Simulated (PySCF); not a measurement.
Spin–spin coupling calculation of C$_{4}$H$_{5}$F$_{3}$O$_{3}$

The run: spin–spin coupling calculation of C$_{4}$H$_{5}$F$_{3}$O$_{3}$, SMILES COC(=O)COC(F)(F)F. Method and program: PBE0/pcJ-1 indirect spin-spin coupling, non-relativistic, gas phase (PySCF 2.14.0).

The geometry comes from this level: PBE0-D3(BJ)/def2-SVP. Figures and captions count atoms from 1; the log counts them from 0 in places.

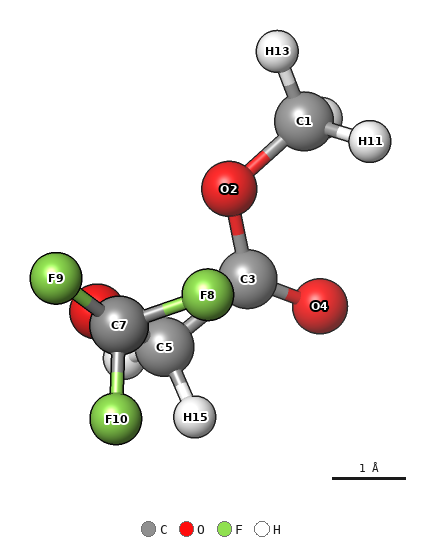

**Figure 1.** The structure as given in the input (ball-and-stick view, seen at a tilt; atoms are numbered from 1 in the order of the input). Bond lengths as drawn: C–C 1.52 Å, C–F 1.32 to 1.34 Å, C–H 1.10 Å and C–O 1.20 to 1.42 Å.

**Input file**
```
{"job": {"kind": "j", "xc": "PBE0", "basis": "pcJ-1"}, "charge": 0, "multiplicity": 1}
C      2.672733     1.473288    -0.408075
O      1.508309     0.715222    -0.695718
C      1.550177    -0.562852    -0.348492
O      2.498323    -1.115651     0.139077
C      0.269302    -1.303430    -0.682598
O     -0.850457    -0.476834    -0.904512
C     -1.529487    -0.097130     0.186135
F     -0.738424     0.440378     1.120936
F     -2.430152     0.791659    -0.174159
F     -2.154314    -1.126989     0.767063
H      2.877558     1.470843     0.672331
H      3.546584     1.058258    -0.930835
H      2.467407     2.492241    -0.754100
H      0.437022    -1.854607    -1.619250
H      0.084849    -2.044596     0.109707
```

The first line tells a small driver script what to run in PySCF; the rest is the geometry in Å.

**The program's output**
```
coarse grid: 13960 points
cycle   1  E = -679.5641286413  dE =  1.914e+00  |g| = 1.314e+00  |ddm| = 3.310e+00
cycle   2  E = -679.0840124890  dE =  4.801e-01  |g| = 2.159e+00  |ddm| = 1.836e+00
cycle   3  E = -679.8333114888  dE = -7.493e-01  |g| = 3.464e-01  |ddm| = 1.315e+00
cycle   4  E = -679.8528264965  dE = -1.952e-02  |g| = 1.165e-01  |ddm| = 2.650e-01
cycle   5  E = -679.8549596833  dE = -2.133e-03  |g| = 2.414e-02  |ddm| = 6.594e-02
cycle   6  E = -679.8550546485  dE = -9.497e-05  |g| = 8.768e-03  |ddm| = 1.665e-02
cycle   7  E = -679.8550668923  dE = -1.224e-05  |g| = 1.662e-03  |ddm| = 4.867e-03
cycle   8  E = -679.8550673277  dE = -4.353e-07  |g| = 4.362e-04  |ddm| = 1.309e-03
final grid: 140128 points
cycle   9  E = -679.9598694388  dE = -2.656e-04  |g| = 1.567e-02  |ddm| = 2.259e-02
cycle  10  E = -679.9598240418  dE =  4.540e-05  |g| = 2.243e-02  |ddm| = 1.838e-02
cycle  11  E = -679.9599061022  dE = -8.206e-05  |g| = 2.492e-03  |ddm| = 1.186e-02
cycle  12  E = -679.9599069565  dE = -8.543e-07  |g| = 1.162e-03  |ddm| = 1.884e-03
cycle  13  E = -679.9599071595  dE = -2.030e-07  |g| = 3.784e-04  |ddm| = 8.134e-04
cycle  14  E = -679.9599071874  dE = -2.788e-08  |g| = 3.745e-05  |ddm| = 2.390e-04
cycle  15  E = -679.9599071875  dE = -1.610e-10  |g| = 1.582e-05  |ddm| = 2.581e-05
```

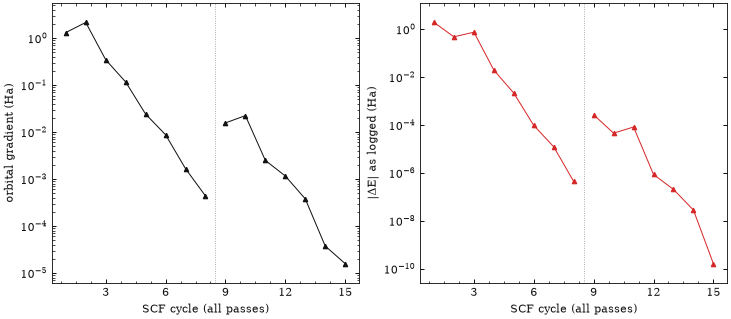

**Figure 2.** Convergence of the self-consistent field: orbital gradient and size of the energy change against the SCF cycle. The dotted line marks the change from a coarse to the final integration grid. The first 8 cycles use a coarse grid, the final grid takes over at cycle 9, and the field converges after 15 cycles in all.

```
converged SCF energy = -679.9599071875

Indirect spin-spin couplings (Hz)
  i      j    bonds     total        FC       PSO       DSO        SD
  0 C    7 F    6     -0.194    -0.209    -0.016     0.024     0.007
  0 C   10 H    1    143.898   143.044     0.034     0.820         -
  0 C   11 H    1    143.634   142.778     0.047     0.809         -
  0 C   12 H    1    146.445   145.602     0.089     0.754         -
  0 C   13 H    4     -0.248    -0.232     0.298    -0.314         -
  0 C   14 H    4      0.547     0.574     0.326    -0.354         -
  1 O    7 F    5     -4.639    -4.716     0.550    -0.198    -0.275
  1 O    8 F    5      0.280     0.264    -0.003     0.006     0.014
  1 O    9 F    5     -0.623    -0.576    -0.187     0.118     0.021
  1 O   10 H    2     -1.444    -0.802    -0.711     0.069         -
  1 O   11 H    2     -1.452    -0.803    -0.729     0.080         -
  1 O   12 H    2    -14.695   -14.144    -0.552     0.002         -
  1 O   13 H    3      0.735     0.730    -0.053     0.058         -
  1 O   14 H    3     -2.837    -2.901    -0.121     0.184         -
  2 C    7 F    4     -0.224    -0.097    -0.560     0.434    -0.001
  2 C    8 F    4     -0.399    -0.501     0.285    -0.182    -0.001
  2 C    9 F    4      0.383     0.396     0.107    -0.067    -0.053
  2 C   10 H    3      1.866     2.131    -0.325     0.060         -
  2 C   11 H    3      1.511     1.808    -0.333     0.036         -
  2 C   12 H    3      9.518     9.602     0.431    -0.514         -
  2 C   13 H    2     -5.938    -6.044    -0.216     0.322         -
  2 C   14 H    2     -2.789    -2.690    -0.443     0.344         -
  3 O    7 F    5      0.626     0.108     0.532     0.016    -0.030
  3 O    8 F    5     -0.223    -0.110    -0.349     0.171     0.066
  3 O   10 H    4     -0.183    -0.398     0.306    -0.091         -
  3 O   11 H    4     -0.151    -0.386     0.333    -0.097         -
  3 O   12 H    4     -0.443    -0.620    -0.073     0.250         -
  3 O   13 H    3     -0.828    -0.889    -0.032     0.093         -
  3 O   14 H    3     -0.414    -0.642     0.265    -0.036         -
  4 C    7 F    3      4.013     4.117    -0.207     0.186    -0.083
  4 C    8 F    3      2.321     1.205     0.525    -0.428     1.018
  4 C    9 F    3      2.100     2.181     0.084     0.078    -0.243
  4 C   10 H    4     -0.507    -0.478     0.208    -0.237         -
  4 C   11 H    4     -0.565    -0.537     0.202    -0.230         -
  4 C   12 H    4     -0.235    -0.214     0.276    -0.297         -
  4 C   13 H    1    146.509   145.597    -0.272     1.183         -
  4 C   14 H    1    146.774   145.894    -0.411     1.291         -
  5 O    7 F    2      7.045     1.836     9.109    -0.027    -3.874
  5 O    8 F    2    -50.460   -57.606     7.879    -0.074    -0.659
  5 O    9 F    2     -2.565    -5.545     6.973    -0.014    -3.979
  5 O   13 H    2    -12.762   -12.114    -0.559    -0.088         -
  5 O   14 H    2     -1.129    -0.528    -0.595    -0.006         -
  6 C    7 F    1   -332.687  -305.809   -36.032     1.723     7.431
  6 C    8 F    1   -313.210  -279.925   -41.060     1.651     6.125
  6 C    9 F    1   -328.102  -300.243   -36.723     1.665     7.199
  6 C   13 H    3      9.709     9.651     0.390    -0.332         -
  6 C   14 H    3      3.857     3.914    -0.492     0.435         -
  7 F    8 F    2     19.993    41.984   -60.391    -0.202    38.602
  7 F    9 F    2     -5.147    52.264   -99.167    -0.038    41.794
  7 F   10 H    7      0.160     0.197    -0.821     0.737     0.046
  7 F   11 H    7      0.201     0.296     0.595    -0.716     0.026
  7 F   13 H    4     -1.291    -1.290     1.734    -1.603    -0.133
  7 F   14 H    4      2.195     1.820    -0.062     0.686    -0.248
  8 F    9 F    2     16.933    49.408   -71.075    -0.325    38.925
  8 F   13 H    4      0.355     0.077     1.580    -1.518     0.217
  8 F   14 H    4     -0.825     0.066     0.885    -1.664    -0.112
  9 F   14 H    4      0.389     0.019    -1.001     1.691    -0.320
 10 H   11 H    2    -13.557   -13.610     2.208    -2.155         -
 10 H   12 H    2    -11.963   -11.959     2.468    -2.472         -
 10 H   13 H    5      0.569     0.670     1.282    -1.383         -
 10 H   14 H    5      0.211     0.296     0.694    -0.779         -
 11 H   12 H    2    -11.596   -11.585     2.514    -2.525         -
 11 H   13 H    5      0.532     0.601     0.472    -0.541         -
 11 H   14 H    5      0.234     0.324     1.125    -1.215         -
 13 H   14 H    2    -19.500   -19.665     1.483    -1.317         -
```

**Results in brief**

```tsv
quantity	value
outcome	converged
total energy	−679.959907 hartree
HOMO	−8.40 eV
LUMO	−0.15 eV
dipole moment	1.58 D
hardware	8 threads of Intel Xeon (Sapphire Rapids), 64 GiB of memory available, shared host
wall time	81 s (CPU time 2.5 min)
peak memory	5.5 GiB
```
